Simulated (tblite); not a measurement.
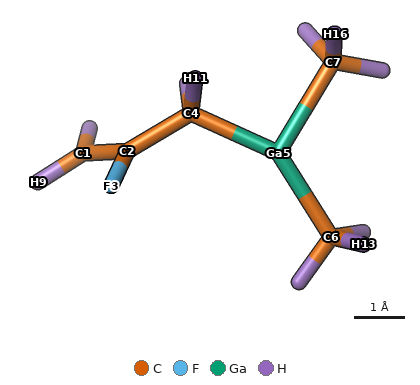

**Figure 1.** The starting structure (stick view, seen on its broad side; atoms are numbered from 1 in the order of the input). Sticks mark near contacts. Bond lengths as drawn: C–C 1.35 to 1.50 Å, C–F 1.38 Å, C–Ga 1.94 to 2.18 Å and C–H 1.08 to 1.13 Å.

## C5H10FGa: geometry relaxation

The run: geometry relaxation of C5H10FGa. Method and program: GFN2-xTB geometry optimisation, gas phase (tblite 0.8.0).

**Input**
```
{"job": {"xc": "GFN2-xTB", "basis": "xTB", "kind": "relax"}, "charge": 0, "multiplicity": 1}
C      3.097700    -0.193800     0.703000
C      2.191500    -0.230100    -0.293900
F      2.495900    -1.039300    -1.365100
C      0.914800     0.557200    -0.249900
Ga    -0.859300    -0.227800    -0.298900
C     -1.952300    -1.898100    -0.000700
C     -1.944200     1.652600    -0.146000
H      2.982700     0.398600     1.601400
H      4.004100    -0.798600     0.593500
H      1.010000     1.238700     0.628800
H      0.830100     1.180200    -1.161600
H     -1.310100    -2.797800     0.220300
H     -2.614100    -2.119700    -0.839300
H     -2.578900    -1.708900     0.880500
H     -2.932600     1.531300     0.325000
H     -1.978000     2.128000    -1.129100
H     -1.364300     2.339500     0.522000
```

The first line tells a small driver script what to run in tblite; the rest is the geometry in Å.

Launch command:
```bash
OMP_NUM_THREADS=1 python <driver script> task.json out
```

**The program's output**
```
step      E/eV     max force
  0    -588.78675    2.411
  1    -588.99747    1.486
  2    -589.11400    1.024
  3    -589.15197    0.513
  4    -589.17862    0.405
  5    -589.20157    0.280
  6    -589.21192    0.245
  7    -589.22480    0.330
  8    -589.23486    0.282
  9    -589.24309    0.210
 10    -589.24888    0.216
 11    -589.25478    0.203
 12    -589.26100    0.214
 13    -589.26653    0.174
 14    -589.27149    0.156
 15    -589.27718    0.169
 16    -589.28432    0.190
 17    -589.29250    0.213
 18    -589.30085    0.254
 19    -589.30951    0.289
 20    -589.31984    0.268
 21    -589.33144    0.282
 22    -589.34159    0.235
 23    -589.35031    0.206
 24    -589.35880    0.253
 25    -589.36886    0.293
 26    -589.38213    0.351
 27    -589.39724    0.315
 28    -589.41325    0.457
 29    -589.42886    0.486
 30    -589.42582    0.461
 31    -589.44893    0.300
 32    -589.45681    0.235
 33    -589.47767    0.375
 34    -589.48556    0.359
 35    -589.50862    0.308
 36    -589.52247    0.274
 37    -589.53549    0.345
 38    -589.54840    0.378
 39    -589.56065    0.252
 40    -589.56534    0.220
 41    -589.57061    0.140
 42    -589.57312    0.124
 43    -589.57855    0.147
 44    -589.58493    0.194
 45    -589.59162    0.268
 46    -589.59628    0.239
 47    -589.59987    0.151
 48    -589.60285    0.142
 49    -589.60505    0.101
 50    -589.60619    0.071
 51    -589.60691    0.067
 52    -589.60778    0.076
 53    -589.60898    0.087
 54    -589.61021    0.073
 55    -589.61116    0.092
 56    -589.61192    0.087
 57    -589.61273    0.074
 58    -589.61359    0.071
 59    -589.61428    0.053
 60    -589.61474    0.052
 61    -589.61517    0.046
 62    -589.61574    0.060
 63    -589.61652    0.068
 64    -589.61736    0.059
 65    -589.61806    0.054
 66    -589.61866    0.055
 67    -589.61940    0.062
 68    -589.62063    0.085
 69    -589.62256    0.119
 70    -589.62518    0.159
 71    -589.62852    0.167
 72    -589.63328    0.201
 73    -589.64086    0.266
 74    -589.65195    0.308
 75    -589.66410    0.340
 76    -589.64833    0.628
 77    -589.67655    0.370
 78    -589.67754    0.416
 79    -589.68764    0.235
 80    -589.69179    0.329
 81    -589.69727    0.182
 82    -589.70698    0.165
 83    -589.71182    0.231
 84    -589.71853    0.206
 85    -589.72168    0.204
 86    -589.72648    0.154
 87    -589.72890    0.109
 88    -589.73102    0.108
 89    -589.73310    0.084
 90    -589.73453    0.077
 91    -589.73561    0.073
 92    -589.73657    0.085
 93    -589.73765    0.105
 94    -589.73881    0.114
 95    -589.73991    0.072
 96    -589.74103    0.080
 97    -589.74216    0.084
 98    -589.74357    0.100
 99    -589.74507    0.107
100    -589.74661    0.114
101    -589.74814    0.079
102    -589.74984    0.101
103    -589.75184    0.119
104    -589.75416    0.175
105    -589.75551    0.187
106    -589.75886    0.160
107    -589.76162    0.129
108    -589.76666    0.149
109    -589.76974    0.175
110    -589.77355    0.172
111    -589.77674    0.210
112    -589.77972    0.183
113    -589.78188    0.133
114    -589.78354    0.111
115    -589.78475    0.088
116    -589.78592    0.121
117    -589.78743    0.116
118    -589.78874    0.087
119    -589.79002    0.091
120    -589.79102    0.104
121    -589.79192    0.079
122    -589.79258    0.057
123    -589.79285    0.041
124    -589.79309    0.036
125    -589.79328    0.036
126    -589.79358    0.032
127    -589.79386    0.041
128    -589.79432    0.062
129    -589.79491    0.081
130    -589.79569    0.091
131    -589.79651    0.070
132    -589.79719    0.044
133    -589.79767    0.057
134    -589.79811    0.055
135    -589.79854    0.050
136    -589.79891    0.038
137    -589.79923    0.045
138    -589.79951    0.048
139    -589.79974    0.045
140    -589.79992    0.038
141    -589.80002    0.015
142    -589.80006    0.017
143    -589.80010    0.012
144    -589.80012    0.010
145    -589.80014    0.012
146    -589.80017    0.013
147    -589.80019    0.008
148    -589.80020    0.007
149    -589.80021    0.006
150    -589.80022    0.006
151    -589.80023    0.008
152    -589.80024    0.008
153    -589.80025    0.008
154    -589.80026    0.008
155    -589.80027    0.010
156    -589.80028    0.013
157    -589.80030    0.013
158    -589.80032    0.018
159    -589.80036    0.023
160    -589.80040    0.022
161    -589.80045    0.029
162    -589.80051    0.033
163    -589.80059    0.028
164    -589.80066    0.020
165    -589.80072    0.015
166    -589.80076    0.014
167    -589.80081    0.017
168    -589.80086    0.021
169    -589.80091    0.018
170    -589.80096    0.024
171    -589.80103    0.029
172    -589.80112    0.028
173    -589.80123    0.025
174    -589.80133    0.021
175    -589.80140    0.024
176    -589.80144    0.031
177    -589.80151    0.027
178    -589.80157    0.020
179    -589.80166    0.017
180    -589.80169    0.018
181    -589.80175    0.014
182    -589.80179    0.013
183    -589.80183    0.016
184    -589.80187    0.021
185    -589.80190    0.018
186    -589.80194    0.013
187    -589.80198    0.016
188    -589.80200    0.017
189    -589.80203    0.014
190    -589.80205    0.009
191    -589.80207    0.011
192    -589.80209    0.012
193    -589.80211    0.011
194    -589.80214    0.013
195    -589.80218    0.014
196    -589.80221    0.012
197    -589.80224    0.016
198    -589.80229    0.017
199    -589.80235    0.018
200    -589.80244    0.019
201    -589.80252    0.023
202    -589.80262    0.036
203    -589.80270    0.021
204    -589.80277    0.016
205    -589.80280    0.014
206    -589.80283    0.012
207    -589.80285    0.013
208    -589.80286    0.008
209    -589.80287    0.007
210    -589.80288    0.007
211    -589.80288    0.006
212    -589.80289    0.005
213    -589.80289    0.004
214    -589.80289    0.006
215    -589.80290    0.007
216    -589.80290    0.008
217    -589.80291    0.005
218    -589.80291    0.004
219    -589.80291    0.003
220    -589.80291    0.004
221    -589.80292    0.003
222    -589.80292    0.002
```

**Trajectory as extended XYZ (Å, eV, eV/Å), 12 frames, from step=0 to step=222**
```
17
Properties=species:S:1:pos:R:3:forces:R:3 step=0 energy=-588.78675
C     3.0977   -0.1938    0.7030   -0.0670  -0.5140  -0.9470
C     2.1915   -0.2301   -0.2939    0.8250   0.3770   1.3600
F     2.4959   -1.0393   -1.3651   -0.8150   0.6190   0.3660
C     0.9148    0.5572   -0.2499    2.3770   0.0910  -0.3960
Ga   -0.8593   -0.2278   -0.2989   -2.0480   0.8060   0.5200
C    -1.9523   -1.8981   -0.0007    0.5200  -0.9860   0.3110
C    -1.9442    1.6526   -0.1460    0.6510  -0.5030   0.5920
H     2.9827    0.3986    1.6014   -0.0420  -0.1990  -0.3770
H     4.0041   -0.7986    0.5935   -0.4460   0.3410   0.2270
H     1.0100    1.2387    0.6288   -0.2060  -0.3500  -0.5780
H     0.8301    1.1802   -1.1616    0.2170   0.0790   0.1470
H    -1.3101   -2.7978    0.2203   -0.5820   0.6260  -0.2480
H    -2.6141   -2.1197   -0.8393    0.0310  -0.0740  -0.0310
H    -2.5789   -1.7089    0.8805    0.0640  -0.0240  -0.0950
H    -2.9326    1.5313    0.3250    0.2150   0.1520  -0.5540
H    -1.9780    2.1280   -1.1291   -0.4030   0.0300   0.1470
H    -1.3643    2.3395    0.5220   -0.2920  -0.4710  -0.4440
17
Properties=species:S:1:pos:R:3:forces:R:3 step=20 energy=-589.31984
C     3.1624   -0.3136    0.7081    0.0600  -0.0290   0.0470
C     2.1993   -0.2204   -0.1901   -0.1700   0.0640  -0.1970
F     2.2456   -1.0348   -1.2803   -0.0950  -0.1590  -0.1410
C     1.0450    0.6833   -0.2423   -0.1380  -0.0480   0.0460
Ga   -0.9434   -0.0801   -0.1332    0.0860   0.1970   0.1320
C    -1.8932   -1.9096    0.0478    0.1340  -0.0930  -0.0240
C    -2.0694    1.6649   -0.1420    0.0970  -0.1370   0.0430
H     3.1466    0.3062    1.5816    0.0800   0.0200   0.0680
H     3.9736   -1.0036    0.5686    0.0060  -0.0530   0.1170
H     1.1477    1.4530    0.5240   -0.0860   0.0470   0.1350
H     1.0386    1.1934   -1.2155   -0.0490  -0.0510  -0.0460
H    -1.2290   -2.7701    0.1693    0.0670   0.0890  -0.0340
H    -2.4788   -2.0652   -0.8624   -0.0100   0.0040  -0.0610
H    -2.5974   -1.9118    0.8855    0.0650   0.1500   0.0110
H    -3.0939    1.5520    0.2227    0.1130  -0.0170  -0.0260
H    -2.1164    2.0827   -1.1521    0.0000   0.0460   0.0690
H    -1.5443    2.3859    0.5003   -0.1590  -0.0300  -0.1370
17
Properties=species:S:1:pos:R:3:forces:R:3 step=40 energy=-589.56534
C     3.0385   -0.5610    0.6485    0.0120  -0.0310  -0.0100
C     1.9552   -0.2963   -0.0559    0.1210   0.0360  -0.1680
F     1.4344   -1.2617   -0.8891   -0.0760  -0.1480  -0.0630
C     1.1212    0.9003   -0.1416   -0.1040   0.1390   0.1350
Ga   -0.8370    0.1781    0.0342   -0.0030   0.0920  -0.1690
C    -1.5143   -1.7393    0.0276    0.0850   0.0750  -0.0040
C    -2.2607    1.6430   -0.1702    0.0940   0.0150   0.0080
H     3.4456    0.1711    1.3163    0.0510   0.0730   0.0130
H     3.5467   -1.5007    0.5667   -0.0060  -0.1550   0.0680
H     1.4829    1.6760    0.5315   -0.0840   0.0920   0.0210
H     1.1446    1.2803   -1.1748    0.0120   0.0190   0.0910
H    -0.7009   -2.4588    0.0781   -0.0260  -0.1590   0.0360
H    -2.0382   -1.8676   -0.9242   -0.0040  -0.0740   0.0180
H    -2.2292   -1.9236    0.8307    0.0100  -0.0210   0.0260
H    -3.2514    1.2809    0.1045   -0.0480  -0.0210  -0.0070
H    -2.2954    1.9588   -1.2158   -0.0560   0.0220  -0.0440
H    -2.0488    2.5325    0.4235    0.0190   0.0470   0.0500
17
Properties=species:S:1:pos:R:3:forces:R:3 step=60 energy=-589.61474
C     3.0197   -0.5818    0.6251   -0.0220  -0.0070   0.0070
C     1.9446   -0.2621   -0.0699    0.0060   0.0060  -0.0330
F     1.3717   -1.2267   -0.8873   -0.0290  -0.0110  -0.0420
C     1.1193    0.9491   -0.1234    0.0160  -0.0040  -0.0040
Ga   -0.8263    0.1648   -0.1202   -0.0040  -0.0160   0.0010
C    -1.4760   -1.7679    0.0242   -0.0200  -0.0260   0.0230
C    -2.2517    1.6435   -0.2235   -0.0070   0.0000  -0.0070
H     3.4983    0.1441    1.2542   -0.0110  -0.0050   0.0290
H     3.4429   -1.5686    0.5806    0.0290   0.0000  -0.0180
H     1.4107    1.6794    0.6315   -0.0010   0.0010   0.0030
H     1.2145    1.4146   -1.1155   -0.0030   0.0200   0.0390
H    -0.6881   -2.5106    0.1487    0.0220   0.0280   0.0090
H    -2.0355   -2.0134   -0.8836    0.0220   0.0120  -0.0080
H    -2.1732   -1.8522    0.8614   -0.0150   0.0090   0.0280
H    -3.2283    1.2764    0.0979   -0.0090  -0.0210  -0.0150
H    -2.3659    2.0419   -1.2348    0.0060  -0.0060  -0.0120
H    -1.9837    2.4814    0.4248    0.0200   0.0190   0.0020
17
Properties=species:S:1:pos:R:3:forces:R:3 step=80 energy=-589.69179
C     2.8071   -0.8290    0.4161   -0.2500   0.0820  -0.1980
C     1.8095   -0.1982   -0.1854    0.2360  -0.0540   0.1580
F     1.1857   -0.7849   -1.2872    0.0730  -0.0090  -0.0140
C     1.1045    1.0473    0.1328    0.0930   0.0310  -0.0030
Ga   -0.8316    0.2652   -0.0759    0.0680  -0.0010  -0.0730
C    -1.2173   -1.7134    0.2857   -0.0450   0.0470   0.0220
C    -2.3055    1.6497   -0.4749    0.0560  -0.1420   0.0390
H     3.2567   -0.3785    1.2801    0.0990  -0.0280  -0.0080
H     3.1928   -1.7720    0.0679   -0.0820   0.0520   0.0370
H     1.4859    1.5171    1.0451   -0.0820  -0.0780  -0.1830
H     1.2287    1.7385   -0.7181   -0.0590   0.0130   0.1930
H    -0.3496   -2.2711    0.6562   -0.0950   0.1070  -0.0850
H    -1.5746   -2.1903   -0.6356    0.0640   0.0270   0.1210
H    -2.0163   -1.7866    1.0276   -0.0300  -0.0830  -0.0010
H    -3.2640    1.2010   -0.2104   -0.1190   0.0200  -0.0230
H    -2.3686    2.0019   -1.5070    0.0730  -0.0490   0.0390
H    -2.1503    2.5154    0.1730    0.0000   0.0640  -0.0220
17
Properties=species:S:1:pos:R:3:forces:R:3 step=100 energy=-589.74661
C     2.6220   -0.9567    0.1975    0.0310  -0.0130  -0.0350
C     1.7236   -0.1008   -0.2517    0.0180  -0.0230   0.0600
F     1.0557   -0.4171   -1.4459   -0.0270   0.0270   0.0160
C     1.1044    1.0896    0.3313   -0.0140  -0.0280  -0.0200
Ga   -0.8258    0.3361    0.0118   -0.0100  -0.0150   0.0070
C    -1.0666   -1.6304    0.4964    0.0060  -0.0210   0.0190
C    -2.3065    1.5927   -0.6271   -0.0720   0.0780  -0.0420
H     3.1497   -0.7606    1.1128    0.0050  -0.0140  -0.0440
H     2.8577   -1.8523   -0.3492    0.0510   0.0060   0.0160
H     1.4878    1.2960    1.3286    0.0560   0.0320  -0.0220
H     1.2724    1.9553   -0.3191   -0.0520   0.0400   0.0530
H    -0.1701   -1.9979    1.0027    0.0010  -0.0310   0.0010
H    -1.2074   -2.2284   -0.4085   -0.0110   0.0050   0.0120
H    -1.9197   -1.8159    1.1505   -0.0520   0.0270  -0.0070
H    -3.2854    1.1260   -0.4759    0.0490   0.0310  -0.0280
H    -2.2089    1.8380   -1.6882    0.0050  -0.0430   0.0060
H    -2.2898    2.5387   -0.0758    0.0170  -0.0590   0.0090
17
Properties=species:S:1:pos:R:3:forces:R:3 step=121 energy=-589.79192
C     2.6839   -0.8339   -0.0586    0.0390   0.0290   0.0170
C     1.6821    0.0039   -0.2407   -0.0650  -0.0050  -0.0440
F     0.8859   -0.1795   -1.3964    0.0140  -0.0080   0.0350
C     1.0629    1.0408    0.5858    0.0610  -0.0240  -0.0320
Ga   -0.8442    0.2629    0.1910   -0.0390   0.0370   0.0140
C    -1.2225   -1.6801    0.6759   -0.0250   0.0130  -0.0010
C    -2.1334    1.5167   -0.7735    0.0350  -0.0270   0.0200
H     3.3159   -0.7340    0.8035    0.0230  -0.0280  -0.0040
H     2.9067   -1.6101   -0.7684    0.0160   0.0120   0.0070
H     1.5582    1.1282    1.5509   -0.0390  -0.0230   0.0070
H     1.1084    2.0083    0.0704    0.0020   0.0070   0.0070
H    -0.4362   -2.1124    1.2983    0.0180  -0.0040   0.0160
H    -1.2842   -2.2674   -0.2442   -0.0040  -0.0310  -0.0060
H    -2.1757   -1.7928    1.1984    0.0160   0.0020   0.0040
H    -3.1488    1.1171   -0.7768   -0.0280  -0.0010  -0.0230
H    -1.8104    1.6372   -1.8100   -0.0190   0.0130  -0.0330
H    -2.1556    2.5072   -0.3155   -0.0070   0.0380   0.0180
17
Properties=species:S:1:pos:R:3:forces:R:3 step=141 energy=-589.80002
C     2.7711   -0.7724   -0.0953    0.0000   0.0130   0.0030
C     1.6928   -0.0263   -0.2348    0.0060   0.0120  -0.0010
F     0.8866   -0.2538   -1.3719   -0.0090  -0.0040  -0.0110
C     1.0349    0.9722    0.6121    0.0040   0.0000   0.0040
Ga   -0.8802    0.2441    0.1730    0.0000  -0.0050  -0.0040
C    -1.2892   -1.6861    0.6919    0.0100  -0.0110   0.0000
C    -2.1228    1.5368   -0.8034    0.0010   0.0040  -0.0050
H     3.4197   -0.6371    0.7497   -0.0020  -0.0030   0.0010
H     3.0394   -1.5167   -0.8231    0.0000  -0.0080   0.0020
H     1.4921    1.0147    1.5991    0.0040   0.0040  -0.0030
H     1.1068    1.9635    0.1453    0.0030  -0.0090   0.0100
H    -0.4977   -2.1049    1.3194   -0.0030   0.0090   0.0010
H    -1.3676   -2.3079   -0.2042   -0.0060   0.0060  -0.0060
H    -2.2344   -1.7723    1.2321   -0.0090  -0.0020   0.0110
H    -3.1491    1.1648   -0.8416    0.0040  -0.0060  -0.0010
H    -1.7761    1.6727   -1.8310   -0.0020   0.0020  -0.0130
H    -2.1334    2.5206   -0.3273   -0.0010  -0.0020   0.0120
17
Properties=species:S:1:pos:R:3:forces:R:3 step=161 energy=-589.80045
C     2.7712   -0.7713   -0.1033    0.0030  -0.0010   0.0050
C     1.6954   -0.0212   -0.2382   -0.0030  -0.0040  -0.0080
F     0.8895   -0.2375   -1.3785   -0.0040  -0.0080  -0.0120
C     1.0361    0.9672    0.6186   -0.0050   0.0060   0.0060
Ga   -0.8780    0.2423    0.1649    0.0080  -0.0030   0.0100
C    -1.2919   -1.6829    0.7006   -0.0030   0.0020  -0.0050
C    -2.1190    1.5331   -0.8148   -0.0140   0.0190  -0.0160
H     3.4174   -0.6446    0.7447    0.0050  -0.0010   0.0070
H     3.0394   -1.5134   -0.8337   -0.0050   0.0080  -0.0030
H     1.4911    0.9976    1.6069    0.0040  -0.0010   0.0060
H     1.1089    1.9646    0.1664    0.0050   0.0040  -0.0060
H    -0.4927   -2.0987    1.3205   -0.0080  -0.0010  -0.0080
H    -1.3877   -2.3099   -0.1903    0.0020   0.0010   0.0050
H    -2.2298   -1.7604    1.2557    0.0060   0.0020   0.0040
H    -3.1391    1.1453   -0.8674    0.0040   0.0010  -0.0020
H    -1.7672    1.6921   -1.8377    0.0070  -0.0130   0.0020
H    -2.1506    2.5097   -0.3244   -0.0020  -0.0110   0.0140
17
Properties=species:S:1:pos:R:3:forces:R:3 step=181 energy=-589.80175
C     2.7897   -0.7612   -0.1115   -0.0050  -0.0020   0.0050
C     1.7065   -0.0206   -0.2395   -0.0060  -0.0020  -0.0090
F     0.8961   -0.2418   -1.3762    0.0060   0.0000   0.0050
C     1.0469    0.9642    0.6232    0.0050  -0.0110   0.0010
Ga   -0.8681    0.2469    0.1678    0.0030  -0.0070   0.0090
C    -1.3162   -1.6654    0.7159   -0.0040  -0.0070   0.0010
C    -2.1166    1.5143   -0.8298    0.0010   0.0060  -0.0030
H     3.4383   -0.6330    0.7346    0.0010   0.0050   0.0000
H     3.0607   -1.4984   -0.8458   -0.0040   0.0000  -0.0030
H     1.4980    0.9786    1.6139    0.0030   0.0100   0.0090
H     1.1324    1.9660    0.1832   -0.0070   0.0010  -0.0050
H    -0.4860   -2.1392    1.2461    0.0040   0.0050  -0.0020
H    -1.5352   -2.2653   -0.1719   -0.0040  -0.0070   0.0040
H    -2.1976   -1.7044    1.3608    0.0060  -0.0030  -0.0040
H    -3.0922    1.0532   -1.0010   -0.0010   0.0030  -0.0010
H    -1.6908    1.7739   -1.8023    0.0020   0.0080  -0.0040
H    -2.2729    2.4443   -0.2774   -0.0010   0.0020  -0.0020
17
Properties=species:S:1:pos:R:3:forces:R:3 step=201 energy=-589.80252
C     2.7880   -0.7657   -0.0946    0.0030   0.0020  -0.0020
C     1.7037   -0.0290   -0.2369    0.0000  -0.0070   0.0020
F     0.8922   -0.2782   -1.3669    0.0000   0.0130  -0.0020
C     1.0426    0.9711    0.6064   -0.0010  -0.0150  -0.0010
Ga   -0.8716    0.2420    0.1650   -0.0080   0.0040  -0.0100
C    -1.3126   -1.6731    0.7127   -0.0040   0.0220  -0.0060
C    -2.1139    1.5240   -0.8265   -0.0040  -0.0030  -0.0030
H     3.4391   -0.6184    0.7464    0.0000   0.0070   0.0030
H     3.0597   -1.5167   -0.8146   -0.0090   0.0000   0.0010
H     1.4972    1.0108    1.5949    0.0020   0.0170  -0.0070
H     1.1151    1.9634    0.1418    0.0090  -0.0140   0.0100
H    -0.4504   -2.1612    1.1748   -0.0130  -0.0020   0.0050
H    -1.6021   -2.2564   -0.1656    0.0030  -0.0070   0.0000
H    -2.1470   -1.7104    1.4174    0.0160  -0.0110   0.0060
H    -3.0658    1.0431   -1.0644   -0.0030   0.0060  -0.0010
H    -1.6558    1.8482   -1.7648    0.0040  -0.0020   0.0100
H    -2.3255    2.4187   -0.2349    0.0050  -0.0100  -0.0030
17
Properties=species:S:1:pos:R:3:forces:R:3 step=222 energy=-589.80292
C     2.7802   -0.7651   -0.1019   -0.0010   0.0010   0.0000
C     1.6969   -0.0261   -0.2385   -0.0010  -0.0020   0.0000
F     0.8859   -0.2634   -1.3716   -0.0020   0.0010  -0.0010
C     1.0358    0.9677    0.6115    0.0010   0.0000   0.0000
Ga   -0.8775    0.2378    0.1637    0.0010   0.0000  -0.0010
C    -1.3104   -1.6749    0.7250    0.0000   0.0000   0.0010
C    -2.1066    1.5233   -0.8381    0.0010   0.0000   0.0000
H     3.4310   -0.6244    0.7406    0.0000   0.0000  -0.0010
H     3.0493   -1.5114   -0.8276    0.0010   0.0010   0.0020
H     1.4928    1.0059    1.5988   -0.0010   0.0000   0.0010
H     1.1078    1.9619    0.1517    0.0010  -0.0010   0.0000
H    -0.4359   -2.1628    1.1637    0.0000   0.0010  -0.0010
H    -1.6267   -2.2629   -0.1410    0.0000   0.0010   0.0000
H    -2.1208   -1.7110    1.4569    0.0000  -0.0010   0.0000
H    -3.0455    1.0418   -1.1213    0.0020   0.0010   0.0000
H    -1.6171    1.8751   -1.7501   -0.0020   0.0000   0.0010
H    -2.3462    2.4006   -0.2318    0.0000  -0.0010  -0.0010
```

**Key numbers**

| quantity | value |
| --- | --- |
| outcome | converged |
| total energy | −589.8029 eV |
| hardware | 1 CPU thread, shared host |
| wall time | 1.1 s |
| peak memory | 0.19 GiB |

Hardware used: one thread of Arm Neoverse V2. The machine was shared with other jobs.
